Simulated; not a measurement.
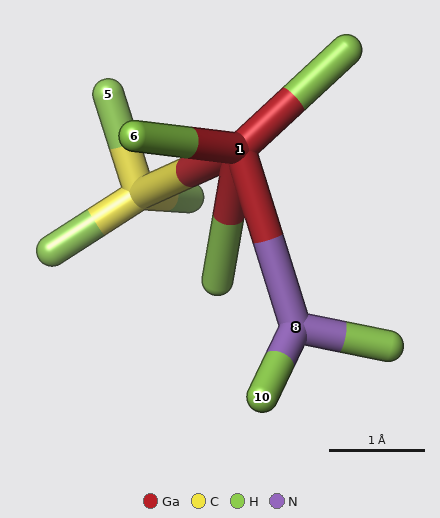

Fig. 1: The starting structure (stick view, seen at a tilt; atoms are numbered from 1 in the order of the input). Sticks mark near contacts.

# Run report: CH8GaN, molecular dynamics (part 1 of 4)

- system: CH8GaN
- method: RKS PBE0/def2-SVP

It belongs to a series of runs on one base structure; here: dynamics from the highest image of the converged band. Figures and captions count atoms from 1; the log counts them from 0 in places.

The input
```yaml
crystal:
  periodic: [false, false, false]
  atoms:
    - { symbol: Ga, position_ang: [-0.042585, -0.395748, 0.090935] }
    - { symbol: C, position_ang: [-0.096679, 1.0e-05, 2.297852] }
    - { symbol: H, position_ang: [-1.018505, -0.042383, 2.899044] }
    - { symbol: H, position_ang: [0.778917, -0.139655, 2.950893] }
    - { symbol: H, position_ang: [-0.031276, 1.047794, 1.941708] }
    - { symbol: H, position_ang: [1.403489, -0.03655, -0.388987] }
    - { symbol: H, position_ang: [-1.394752, 0.136423, -0.49169] }
    - { symbol: "N", position_ang: [-0.184052, -2.251996, 0.785409] }
    - { symbol: H, position_ang: [-1.042788, -2.780007, 0.643258] }
    - { symbol: H, position_ang: [0.612365, -2.881275, 0.706658] }
    - { symbol: H, position_ang: [-0.158334, -1.277814, 1.732818] }
basis:
  gaussian: { orbitals: def2-SVP }
hamiltonian:
  xc: pbe0
md:
  timestep: 0.5
  n_steps: 62
  ensemble: nve
  temperature: 300.0
  initial_velocities: maxwell_boltzmann
  seed: 7429
```

Run on 2 threads of Intel Xeon @ 2.50GHz (Skylake/Cascade Lake), 12 GiB of memory available, shared host.

Launched with:
```bash
dft run input.yaml --threads 2 --pin off --max-ram 3072MiB --backend cpu --events-out ev --progress --plain --runs-dir out
```

Log
```
Engine: dft, x86_64-unknown-linux-gnu
Functional definition: PBE0
  parameter a = 0.25
  parameter kappa = 0.804
  parameter beta = 0.06672455060314922
  exchange = (1 - a)*pbe_x(kappa = kappa, mu = beta*pi^2/3) + a*exact_x
  correlation = pbe_c(beta = beta)
1100 factors; integrals over basis functions are off by at most 4.8e-4 eV
mean field evaluation 1: about -55007.8851 eV, gradient 6.1e1 eV
mean field evaluation 2: about -55001.2752 eV, gradient 7.9e1 eV
mean field evaluation 4: about -55015.4977 eV, gradient 4.1e0 eV
mean field evaluation 8: about -55015.5442 eV, gradient 1.6e-1 eV
mean field -55015.54427054 eV, -2021.7839610669 hartree, gradient 3.8e-5 eV, S^2 0.000000; 0 other end points of the search recorded, 0 dependent functions left out
the calculation of the forces begins
reference -55015.54430050 eV, -2021.7839621680 hartree; 26, 26 occupied and 74, 74 virtual orbitals, 1100 factors
md step     0: t =     0.00 fs  T =   300.0 K  F+E_penalty+E_count = -55015.54427054 eV  E_kin = 0.349002 eV  conserved = -55015.19526854 eV  (25 SCF iters)
these checks for a lower state are left out or cut short: starts, cluster_reference, orbital_swaps, neighbouring_geometries, increment
1100 factors; integrals over basis functions are off by at most 5.0e-4 eV
mean field evaluation 16: about -55015.5230 eV, gradient 1.3e0 eV
mean field -55015.53372933 eV, -2021.7835736847 hartree, gradient 5.2e-5 eV, S^2 0.000000; 0 other end points of the search recorded, 0 dependent functions left out
[... from here on the field's lines of each further geometry are left out, up to the last ...]
md step     1: t =     0.50 fs  T =   291.1 K  F+E_penalty+E_count = -55015.53372933 eV  E_kin = 0.338683 eV  conserved = -55015.19504655 eV  (25 SCF iters)
md step     2: t =     1.00 fs  T =   267.6 K  F+E_penalty+E_count = -55015.50568783 eV  E_kin = 0.311276 eV  conserved = -55015.19441207 eV  (25 SCF iters)
md step     3: t =     1.50 fs  T =   237.6 K  F+E_penalty+E_count = -55015.47003810 eV  E_kin = 0.276407 eV  conserved = -55015.19363119 eV  (25 SCF iters)
md step     4: t =     2.00 fs  T =   211.3 K  F+E_penalty+E_count = -55015.43883826 eV  E_kin = 0.245763 eV  conserved = -55015.19307540 eV  (25 SCF iters)
md step     5: t =     2.50 fs  T =   195.7 K  F+E_penalty+E_count = -55015.42067140 eV  E_kin = 0.227673 eV  conserved = -55015.19299815 eV  (25 SCF iters)
md step     6: t =     3.00 fs  T =   192.1 K  F+E_penalty+E_count = -55015.41681980 eV  E_kin = 0.223451 eV  conserved = -55015.19336882 eV  (25 SCF iters)
md step     7: t =     3.50 fs  T =   195.8 K  F+E_penalty+E_count = -55015.42166916 eV  E_kin = 0.227746 eV  conserved = -55015.19392333 eV  (26 SCF iters)
md step     8: t =     4.00 fs  T =   199.7 K  F+E_penalty+E_count = -55015.42663933 eV  E_kin = 0.232272 eV  conserved = -55015.19436713 eV  (26 SCF iters)
md step     9: t =     4.50 fs  T =   197.9 K  F+E_penalty+E_count = -55015.42472109 eV  E_kin = 0.230193 eV  conserved = -55015.19452855 eV  (26 SCF iters)
md step    10: t =     5.00 fs  T =   188.2 K  F+E_penalty+E_count = -55015.41326407 eV  E_kin = 0.218883 eV  conserved = -55015.19438152 eV  (26 SCF iters)
md step    11: t =     5.50 fs  T =   172.3 K  F+E_penalty+E_count = -55015.39448593 eV  E_kin = 0.200477 eV  conserved = -55015.19400911 eV  (26 SCF iters)
md step    12: t =     6.00 fs  T =   155.3 K  F+E_penalty+E_count = -55015.37419273 eV  E_kin = 0.180628 eV  conserved = -55015.19356423 eV  (26 SCF iters)
md step    13: t =     6.50 fs  T =   142.8 K  F+E_penalty+E_count = -55015.35932803 eV  E_kin = 0.166096 eV  conserved = -55015.19323224 eV  (26 SCF iters)
md step    14: t =     7.00 fs  T =   139.1 K  F+E_penalty+E_count = -55015.35503950 eV  E_kin = 0.161874 eV  conserved = -55015.19316585 eV  (26 SCF iters)
md step    15: t =     7.50 fs  T =   145.2 K  F+E_penalty+E_count = -55015.36232039 eV  E_kin = 0.168912 eV  conserved = -55015.19340853 eV  (26 SCF iters)
md step    16: t =     8.00 fs  T =   157.7 K  F+E_penalty+E_count = -55015.37735807 eV  E_kin = 0.183490 eV  conserved = -55015.19386775 eV  (26 SCF iters)
md step    17: t =     8.50 fs  T =   170.8 K  F+E_penalty+E_count = -55015.39300221 eV  E_kin = 0.198648 eV  conserved = -55015.19435402 eV  (26 SCF iters)
md step    18: t =     9.00 fs  T =   178.0 K  F+E_penalty+E_count = -55015.40174705 eV  E_kin = 0.207089 eV  conserved = -55015.19465815 eV  (25 SCF iters)
md step    19: t =     9.50 fs  T =   175.7 K  F+E_penalty+E_count = -55015.39903033 eV  E_kin = 0.204404 eV  conserved = -55015.19462651 eV  (26 SCF iters)
md step    20: t =    10.00 fs  T =   164.5 K  F+E_penalty+E_count = -55015.38560061 eV  E_kin = 0.191363 eV  conserved = -55015.19423735 eV  (25 SCF iters)
md step    21: t =    10.50 fs  T =   149.7 K  F+E_penalty+E_count = -55015.36775919 eV  E_kin = 0.174108 eV  conserved = -55015.19365100 eV  (27 SCF iters)
md step    22: t =    11.00 fs  T =   138.9 K  F+E_penalty+E_count = -55015.35474874 eV  E_kin = 0.161572 eV  conserved = -55015.19317697 eV  (26 SCF iters)
md step    23: t =    11.50 fs  T =   138.4 K  F+E_penalty+E_count = -55015.35403657 eV  E_kin = 0.160953 eV  conserved = -55015.19308399 eV  (25 SCF iters)
md step    24: t =    12.00 fs  T =   149.5 K  F+E_penalty+E_count = -55015.36729046 eV  E_kin = 0.173889 eV  conserved = -55015.19340166 eV  (25 SCF iters)
md step    25: t =    12.50 fs  T =   168.5 K  F+E_penalty+E_count = -55015.38991335 eV  E_kin = 0.196004 eV  conserved = -55015.19390974 eV  (26 SCF iters)
md step    26: t =    13.00 fs  T =   189.1 K  F+E_penalty+E_count = -55015.41429347 eV  E_kin = 0.219969 eV  conserved = -55015.19432399 eV  (26 SCF iters)
md step    27: t =    13.50 fs  T =   206.0 K  F+E_penalty+E_count = -55015.43413899 eV  E_kin = 0.239668 eV  conserved = -55015.19447052 eV  (26 SCF iters)
md step    28: t =    14.00 fs  T =   217.4 K  F+E_penalty+E_count = -55015.44727343 eV  E_kin = 0.252949 eV  conserved = -55015.19432435 eV  (26 SCF iters)
md step    29: t =    14.50 fs  T =   225.4 K  F+E_penalty+E_count = -55015.45613559 eV  E_kin = 0.262167 eV  conserved = -55015.19396841 eV  (26 SCF iters)
md step    30: t =    15.00 fs  T =   234.6 K  F+E_penalty+E_count = -55015.46647839 eV  E_kin = 0.272921 eV  conserved = -55015.19355706 eV  (27 SCF iters)
md step    31: t =    15.50 fs  T =   250.6 K  F+E_penalty+E_count = -55015.48486323 eV  E_kin = 0.291574 eV  conserved = -55015.19328913 eV  (27 SCF iters)
md step    32: t =    16.00 fs  T =   277.0 K  F+E_penalty+E_count = -55015.51555508 eV  E_kin = 0.322226 eV  conserved = -55015.19332924 eV  (27 SCF iters)
md step    33: t =    16.50 fs  T =   313.1 K  F+E_penalty+E_count = -55015.55799375 eV  E_kin = 0.364276 eV  conserved = -55015.19371777 eV  (27 SCF iters)
md step    34: t =    17.00 fs  T =   354.1 K  F+E_penalty+E_count = -55015.60623369 eV  E_kin = 0.411908 eV  conserved = -55015.19432547 eV  (26 SCF iters)
md step    35: t =    17.50 fs  T =   392.0 K  F+E_penalty+E_count = -55015.65097505 eV  E_kin = 0.456069 eV  conserved = -55015.19490588 eV  (26 SCF iters)
md step    36: t =    18.00 fs  T =   419.7 K  F+E_penalty+E_count = -55015.68339961 eV  E_kin = 0.488198 eV  conserved = -55015.19520192 eV  (26 SCF iters)
md step    37: t =    18.50 fs  T =   433.3 K  F+E_penalty+E_count = -55015.69917011 eV  E_kin = 0.504121 eV  conserved = -55015.19504943 eV  (26 SCF iters)
md step    38: t =    19.00 fs  T =   435.4 K  F+E_penalty+E_count = -55015.70093899 eV  E_kin = 0.506482 eV  conserved = -55015.19445745 eV  (26 SCF iters)
md step    39: t =    19.50 fs  T =   433.6 K  F+E_penalty+E_count = -55015.69808291 eV  E_kin = 0.504431 eV  conserved = -55015.19365196 eV  (26 SCF iters)
md step    40: t =    20.00 fs  T =   438.5 K  F+E_penalty+E_count = -55015.70310624 eV  E_kin = 0.510094 eV  conserved = -55015.19301199 eV  (26 SCF iters)
md step    41: t =    20.50 fs  T =   458.2 K  F+E_penalty+E_count = -55015.72584657 eV  E_kin = 0.532989 eV  conserved = -55015.19285764 eV  (25 SCF iters)
md step    42: t =    21.00 fs  T =   494.6 K  F+E_penalty+E_count = -55015.76866909 eV  E_kin = 0.575441 eV  conserved = -55015.19322836 eV  (25 SCF iters)
md step    43: t =    21.50 fs  T =   543.2 K  F+E_penalty+E_count = -55015.82585141 eV  E_kin = 0.631982 eV  conserved = -55015.19386911 eV  (25 SCF iters)
md step    44: t =    22.00 fs  T =   595.6 K  F+E_penalty+E_count = -55015.88736083 eV  E_kin = 0.692924 eV  conserved = -55015.19443710 eV  (25 SCF iters)
md step    45: t =    22.50 fs  T =   644.1 K  F+E_penalty+E_count = -55015.94406946 eV  E_kin = 0.749357 eV  conserved = -55015.19471267 eV  (25 SCF iters)
md step    46: t =    23.00 fs  T =   684.8 K  F+E_penalty+E_count = -55015.99126141 eV  E_kin = 0.796601 eV  conserved = -55015.19466042 eV  (25 SCF iters)
md step    47: t =    23.50 fs  T =   717.7 K  F+E_penalty+E_count = -55016.02934204 eV  E_kin = 0.834962 eV  conserved = -55015.19438043 eV  (25 SCF iters)
md step    48: t =    24.00 fs  T =   746.4 K  F+E_penalty+E_count = -55016.06235725 eV  E_kin = 0.868317 eV  conserved = -55015.19404000 eV  (25 SCF iters)
md step    49: t =    24.50 fs  T =   775.0 K  F+E_penalty+E_count = -55016.09539212 eV  E_kin = 0.901585 eV  conserved = -55015.19380719 eV  (25 SCF iters)
md step    50: t =    25.00 fs  T =   806.4 K  F+E_penalty+E_count = -55016.13192079 eV  E_kin = 0.938134 eV  conserved = -55015.19378639 eV  (25 SCF iters)
md step    51: t =    25.50 fs  T =   840.8 K  F+E_penalty+E_count = -55016.17215448 eV  E_kin = 0.978182 eV  conserved = -55015.19397244 eV  (25 SCF iters)
md step    52: t =    26.00 fs  T =   875.8 K  F+E_penalty+E_count = -55016.21307938 eV  E_kin = 1.018813 eV  conserved = -55015.19426668 eV  (25 SCF iters)
md step    53: t =    26.50 fs  T =   907.2 K  F+E_penalty+E_count = -55016.24996852 eV  E_kin = 1.055425 eV  conserved = -55015.19454326 eV  (25 SCF iters)
md step    54: t =    27.00 fs  T =   931.6 K  F+E_penalty+E_count = -55016.27840938 eV  E_kin = 1.083712 eV  conserved = -55015.19469704 eV  (25 SCF iters)
md step    55: t =    27.50 fs  T =   946.7 K  F+E_penalty+E_count = -55016.29604468 eV  E_kin = 1.101388 eV  conserved = -55015.19465622 eV  (25 SCF iters)
md step    56: t =    28.00 fs  T =   953.6 K  F+E_penalty+E_count = -55016.30376898 eV  E_kin = 1.109382 eV  conserved = -55015.19438662 eV  (25 SCF iters)
md step    57: t =    28.50 fs  T =   956.0 K  F+E_penalty+E_count = -55016.30615120 eV  E_kin = 1.112204 eV  conserved = -55015.19394765 eV  (25 SCF iters)
md step    58: t =    29.00 fs  T =   960.0 K  F+E_penalty+E_count = -55016.31030017 eV  E_kin = 1.116764 eV  conserved = -55015.19353614 eV  (25 SCF iters)
md step    59: t =    29.50 fs  T =   970.8 K  F+E_penalty+E_count = -55016.32273775 eV  E_kin = 1.129339 eV  conserved = -55015.19339879 eV  (25 SCF iters)
md step    60: t =    30.00 fs  T =   990.3 K  F+E_penalty+E_count = -55016.34568861 eV  E_kin = 1.152049 eV  conserved = -55015.19363928 eV  (26 SCF iters)
md step    61: t =    30.50 fs  T =  1015.6 K  F+E_penalty+E_count = -55016.37556737 eV  E_kin = 1.181450 eV  conserved = -55015.19411703 eV  (25 SCF iters)
the calculation of the forces begins
reference -55016.40510701 eV, -2021.8155962240 hartree; 26, 26 occupied and 74, 74 virtual orbitals, 1100 factors
1100 factors; integrals over basis functions are off by at most 7.0e-4 eV
mean field evaluation 384: about -55016.3960 eV, gradient 2.8e-1 eV
mean field -55016.40507595 eV, -2021.8155950823 hartree, gradient 7.1e-5 eV, S^2 0.000000; 1 other end points of the search recorded, 0 dependent functions left out
the calculation of the forces begins
reference -55016.40510701 eV, -2021.8155962240 hartree; 26, 26 occupied and 74, 74 virtual orbitals, 1100 factors
md step    62: t =    31.00 fs  T =  1040.6 K  F+E_penalty+E_count = -55016.40507595 eV  E_kin = 1.210519 eV  conserved = -55015.19455685 eV  (26 SCF iters)
```

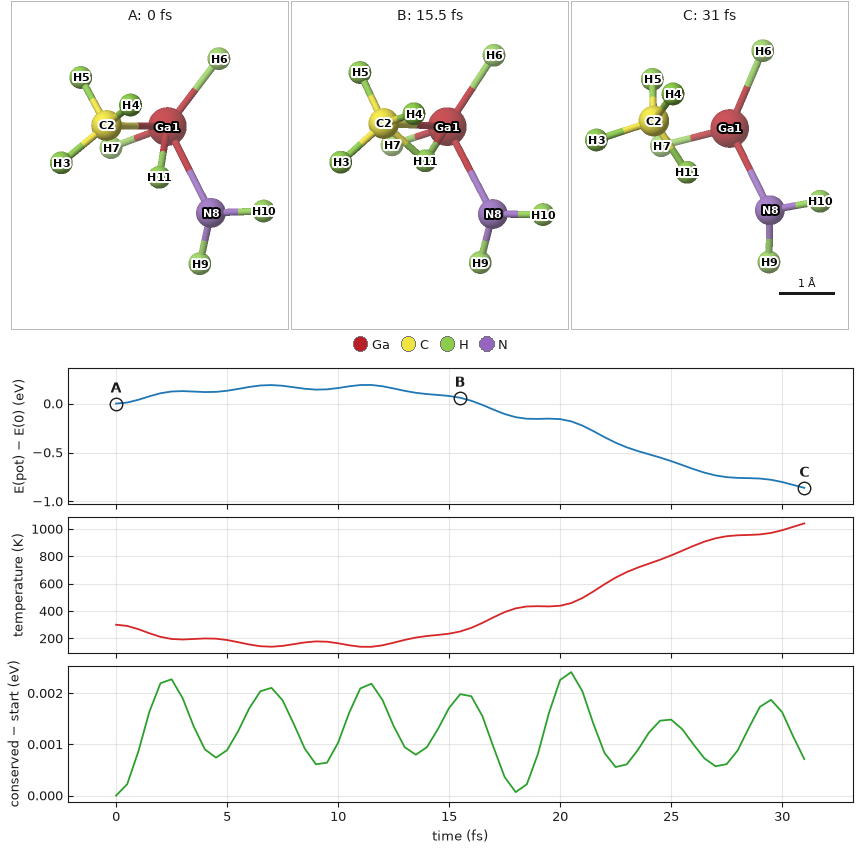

Fig. 2: Frames of the molecular dynamics (ball-and-stick, seen at a tilt) above the curves, on which the letters mark them. The trajectory kept here has 63 frames over 31 fs. The temperature starts at 300 K, ranges from 138 to 1041 K and averages 675 K over the second half. The potential energy ends 0.861 eV below its first value. The conserved quantity stays within 0.0024 eV. After an unweighted best fit of the last frame on the first, the root-mean-square displacement is 0.33 Å, and H11 has moved furthest (0.55 Å).

```
Total energy: -55016.40510701 eV, -2021.8155962240 hartree
Atom 0 at    -0.044154    -0.445683     0.041307 Å, force    -0.809627     0.031345    -0.176185 eV/Å
Atom 1 at    -0.090212     0.112084     2.638557 Å, force    -0.715129    -0.123476     0.615501 eV/Å
Atom 2 at    -1.000566     0.476767     3.166705 Å, force     0.520521    -0.027880     0.048381 eV/Å
Atom 3 at     0.803280     0.114453     3.298530 Å, force    -0.377456     0.108897    -0.219771 eV/Å
Atom 4 at     0.076455     0.864924     1.821459 Å, force     0.009624    -0.599343     0.326070 eV/Å
Atom 5 at     1.385319     0.227073    -0.065180 Å, force    -0.207118    -0.223795    -0.157654 eV/Å
Atom 6 at    -1.464378     0.257942    -0.344071 Å, force     0.746882    -0.272651     0.118294 eV/Å
Atom 7 at    -0.186251    -2.200396     0.652735 Å, force    -0.571397    -0.161907    -0.663065 eV/Å
Atom 8 at    -0.940961    -2.852279     0.399710 Å, force     0.290323     0.583521     0.026731 eV/Å
Atom 9 at     0.678499    -2.703354     0.594961 Å, force     0.621171    -0.505028     0.087795 eV/Å
Atom 10 at    -0.326538    -0.957502     2.338208 Å, force     0.492206     1.190317    -0.006096 eV/Å
Dipole moment:     0.059895    -0.190446     0.057784 e Å
```

Trajectory as extended XYZ (Å, eV, eV/Å), 63 frames, from step=0 to step=62
```
11
Properties=species:S:1:pos:R:3:forces:R:3 step=0 time_fs=0.0 energy=-55015.54427 temperature=300.0
Ga   -0.0426   -0.3957    0.0909   -0.0010   0.0069  -0.0079
C    -0.0967    0.0000    2.2979   -0.0029   0.0107  -0.0073
H    -1.0185   -0.0424    2.8990    0.0011   0.0000  -0.0006
H     0.7789   -0.1397    2.9509   -0.0004  -0.0016  -0.0009
H    -0.0313    1.0478    1.9417    0.0007   0.0020   0.0057
H     1.4035   -0.0366   -0.3890   -0.0009   0.0016   0.0025
H    -1.3948    0.1364   -0.4917    0.0025   0.0009   0.0037
N    -0.1841   -2.2520    0.7854    0.0012  -0.0054   0.0081
H    -1.0428   -2.7800    0.6433   -0.0013   0.0029   0.0029
H     0.6124   -2.8813    0.7067    0.0002   0.0022   0.0023
H    -0.1583   -1.2778    1.7328    0.0008  -0.0202  -0.0083
11
Properties=species:S:1:pos:R:3:forces:R:3 step=1 time_fs=0.5 energy=-55015.53373 temperature=291.1
Ga   -0.0431   -0.3955    0.0904    0.1533  -0.0856   0.0528
C    -0.0956    0.0026    2.3001   -0.0475  -0.1595  -0.1748
H    -1.0166   -0.0466    2.8925   -0.1326  -0.0067   0.1235
H     0.7758   -0.1481    2.9479    0.1208  -0.0375   0.1049
H    -0.0285    1.0482    1.9580    0.0129   0.1757  -0.0858
H     1.4010   -0.0358   -0.3825    0.0557   0.0134  -0.0145
H    -1.3802    0.1342   -0.4927   -0.1758   0.0607  -0.0606
N    -0.1815   -2.2545    0.7852   -0.9113   0.1810  -0.0284
H    -1.0492   -2.7864    0.6420    0.3416   0.2460   0.0582
H     0.5984   -2.8840    0.7165    0.5261  -0.3544  -0.0388
H    -0.1659   -1.2670    1.7262    0.0567  -0.0331   0.0634
```
